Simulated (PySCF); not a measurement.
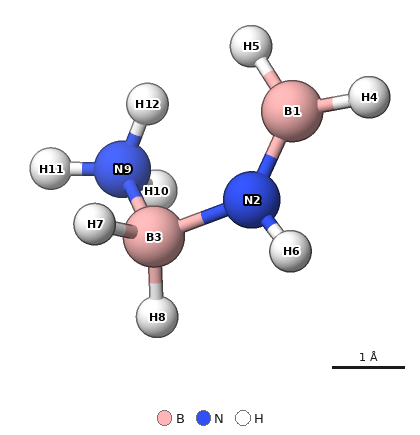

**Figure 1.** The starting structure (ball-and-stick view, seen at a tilt; atoms are numbered from 1 in the order of the input). Bond lengths as drawn: B–H 1.18 to 1.20 Å, B–N 1.37 to 1.64 Å and H–N 1.01 to 1.02 Å.

Geometry relaxation, with input and output: B₂N₂H₈

- system: B₂N₂H₈, SMILES BN[BH2-][NH3+]
- method: PBE0-D3(BJ)/ma-def2-SVP geometry optimisation, gas phase (PySCF 2.14.0)

The input
```
{"job": {"xc": "PBE0", "basis": "ma-def2-SVP", "d3": "d3bj", "grid": 1, "kind": "geom"}, "charge": 0, "multiplicity": 1}
B      1.294781    -0.168737    -0.023865
N     -0.014473    -0.342931     0.342374
B     -1.319265     0.063432    -0.329449
H      2.170095    -0.524235     0.678737
H      1.579984     0.335249    -1.063661
H     -0.180460    -0.768882     1.241081
H     -1.639743     1.187892    -0.078034
H     -2.187199    -0.732478    -0.133180
N     -0.989757     0.041858    -1.934716
H     -0.991013    -0.911465    -2.278095
H     -1.633164     0.616305    -2.465369
H     -0.038477     0.408554    -1.968379
```

The first line tells a small driver script what to run in PySCF; the rest is the geometry in Å.

Run on 1 CPU thread, shared host.

Launched with:
```bash
OMP_NUM_THREADS=1 python <driver script> task.json out
```

Log
```
step   0  E = -163.76535323  max force = 0.016274
step   1  E = -163.76859484  max force = 0.003580
step   2  E = -163.76870570  max force = 0.000419
step   3  E = -163.76872512  max force = 0.000485
step   4  E = -163.76873097  max force = 0.000183
optimisation converged
```

Trajectory as extended XYZ (Å, eV, eV/Å), 5 frames, from step=0 to step=4
```
12
Properties=species:S:1:pos:R:3:forces:R:3 step=0 energy=-4456.28224
B     1.2948   -0.1687   -0.0239   -0.2583  -0.0800   0.1988
N    -0.0145   -0.3429    0.3424   -0.4527   0.0038  -0.0880
B    -1.3193    0.0634   -0.3295    0.5704  -0.1734  -0.3554
H     2.1701   -0.5242    0.6787    0.6850  -0.2439   0.4929
H     1.5800    0.3352   -1.0637    0.1169   0.3562  -0.7844
H    -0.1805   -0.7689    1.2411    0.0636  -0.1770   0.2925
H    -1.6397    1.1879   -0.0780   -0.2810   0.6913   0.0579
H    -2.1872   -0.7325   -0.1332   -0.5934  -0.4274   0.0885
N    -0.9898    0.0419   -1.9347   -0.0663   0.0364   0.8368
H    -0.9910   -0.9115   -2.2781    0.0467  -0.2053  -0.2099
H    -1.6332    0.6163   -2.4654   -0.0802   0.1088  -0.1836
H    -0.0385    0.4086   -1.9684    0.2494   0.1107  -0.3462
12
Properties=species:S:1:pos:R:3:forces:R:3 step=1 energy=-4456.37045
B     1.2857   -0.1848    0.0057    0.1295   0.0322  -0.0695
N    -0.0367   -0.3548    0.3654   -0.0218  -0.0431   0.1016
B    -1.3185    0.0776   -0.3401   -0.0728   0.0524   0.1176
H     2.1979   -0.5515    0.7165   -0.0339   0.0025  -0.0151
H     1.5685    0.3382   -1.0717   -0.0207  -0.0255   0.0644
H    -0.1964   -0.7984    1.2650   -0.0029   0.0161  -0.0259
H    -1.6568    1.2410   -0.1105    0.0259  -0.0623  -0.0230
H    -2.2455   -0.7104   -0.1608    0.0447   0.0494  -0.0445
N    -0.9624    0.0432   -1.9151    0.0672   0.0238  -0.1841
H    -0.9012   -0.9173   -2.2591   -0.0116   0.0411  -0.0015
H    -1.6509    0.5533   -2.4687    0.0148  -0.0559   0.0177
H    -0.0357    0.4696   -2.0500   -0.1184  -0.0306   0.0622
12
Properties=species:S:1:pos:R:3:forces:R:3 step=2 energy=-4456.37347
B     1.2890   -0.1801    0.0127    0.0184   0.0049  -0.0058
N    -0.0359   -0.3511    0.3715    0.0085  -0.0031   0.0116
B    -1.3149    0.0869   -0.3375   -0.0155  -0.0168  -0.0186
H     2.1981   -0.5527    0.7238   -0.0215   0.0010  -0.0134
H     1.5685    0.3471   -1.0598   -0.0011  -0.0033   0.0209
H    -0.1986   -0.7994    1.2677   -0.0054   0.0038  -0.0051
H    -1.6416    1.2541   -0.1269    0.0109  -0.0132  -0.0107
H    -2.2483   -0.6900   -0.1603    0.0133   0.0155   0.0019
N    -0.9643    0.0312   -1.9229   -0.0131   0.0004   0.0183
H    -0.8638   -0.9318   -2.2479    0.0059   0.0055   0.0107
H    -1.6787    0.4965   -2.4814    0.0055  -0.0024   0.0048
H    -0.0614    0.4954   -2.0638   -0.0059   0.0077  -0.0147
12
Properties=species:S:1:pos:R:3:forces:R:3 step=3 energy=-4456.37400
B     1.2885   -0.1714    0.0215   -0.0214  -0.0059   0.0144
N    -0.0380   -0.3464    0.3748    0.0036   0.0081  -0.0135
B    -1.3127    0.0929   -0.3416    0.0236  -0.0119  -0.0127
H     2.1935   -0.5497    0.7331    0.0002  -0.0023   0.0012
H     1.5689    0.3629   -1.0450    0.0084   0.0080  -0.0074
H    -0.2053   -0.7995    1.2674   -0.0031  -0.0030   0.0031
H    -1.6311    1.2639   -0.1466   -0.0019   0.0069  -0.0019
H    -2.2509   -0.6748   -0.1596   -0.0043  -0.0049   0.0089
N    -0.9622    0.0184   -1.9258   -0.0120   0.0058   0.0250
H    -0.8265   -0.9473   -2.2286    0.0016  -0.0106  -0.0009
H    -1.6965    0.4437   -2.4899   -0.0032   0.0023  -0.0053
H    -0.0796    0.5130   -2.0841    0.0085   0.0073  -0.0109
12
Properties=species:S:1:pos:R:3:forces:R:3 step=4 energy=-4456.37416
B     1.2881   -0.1603    0.0298   -0.0094  -0.0024   0.0036
N    -0.0393   -0.3412    0.3764    0.0040   0.0010  -0.0019
B    -1.3107    0.0960   -0.3452    0.0046  -0.0027  -0.0056
H     2.1907   -0.5413    0.7429    0.0026  -0.0008   0.0037
H     1.5709    0.3809   -1.0327    0.0045   0.0048  -0.0043
H    -0.2096   -0.7998    1.2656   -0.0011  -0.0018   0.0001
H    -1.6263    1.2698   -0.1624   -0.0020   0.0047  -0.0008
H    -2.2515   -0.6673   -0.1568   -0.0021  -0.0037   0.0053
N    -0.9613    0.0061   -1.9285   -0.0052   0.0021   0.0049
H    -0.8091   -0.9616   -2.2175   -0.0001  -0.0033   0.0005
H    -1.7050    0.4096   -2.4966   -0.0011   0.0015  -0.0019
H    -0.0890    0.5146   -2.0990    0.0055   0.0006  -0.0037
```

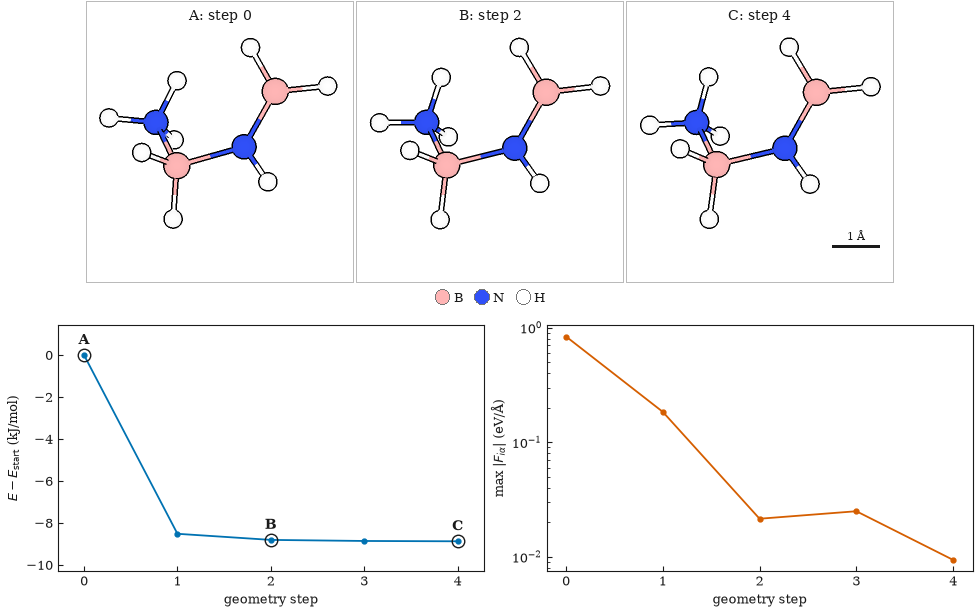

**Figure 2.** Frames of the relaxation (ball-and-stick view, seen at a tilt) above the curves, on which the letters mark them (steps are counted from 0).

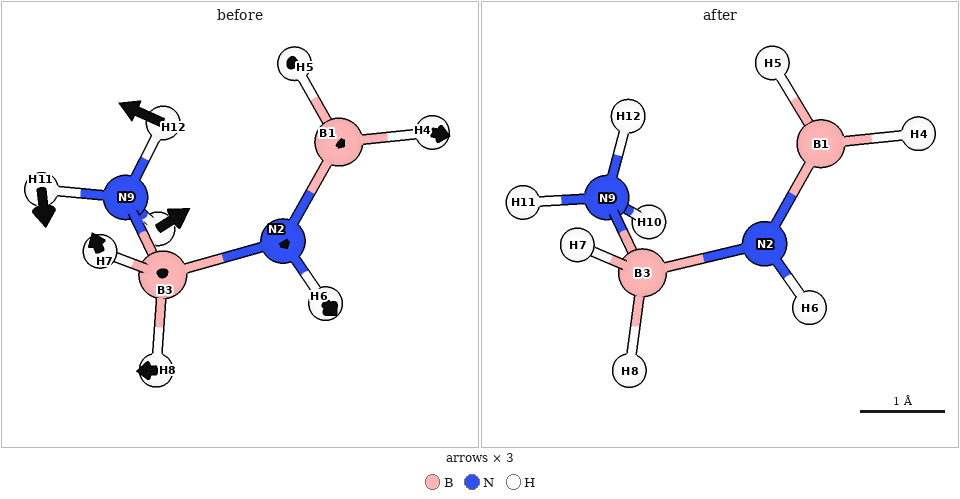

**Figure 3.** Before (left) and after (right) the relaxation, at one scale (ball-and-stick view, seen at a tilt). The black arrows give the displacements, magnified 3 times. Over 4 geometry steps the energy falls by 8.87 kJ/mol. Largest force component: 0.84 eV/Å at the start, 0.0094 eV/Å at the end. H12 moves most after the best rigid fit: 0.20 Å. Largest moves by element: H 0.20 Å, N 0.04 Å, B 0.03 Å. Distances before and after: B1–H5 1.190 → 1.225 Å, B1–H4 1.177 → 1.212 Å, B3–H7 1.196 → 1.229 Å, B3–N9 1.639 → 1.624 Å. Among the angles that change: B3–N9–H12 102.4° → 108.6°, B3–N2–H6 111.4° → 113.8°, H11–N9–H12 111.8° → 109.4°. (Atoms are counted from 1 in the order of the input.)

Summary

| quantity | value |
| --- | --- |
| outcome | converged |
| total energy | −163.768731 hartree |
| dipole moment | 4.35 D |
| point group | C1 |
| wall time | 13 s |
| peak memory | 0.45 GiB |

Hardware used: one thread of Arm Neoverse V2. The machine was shared with other jobs.
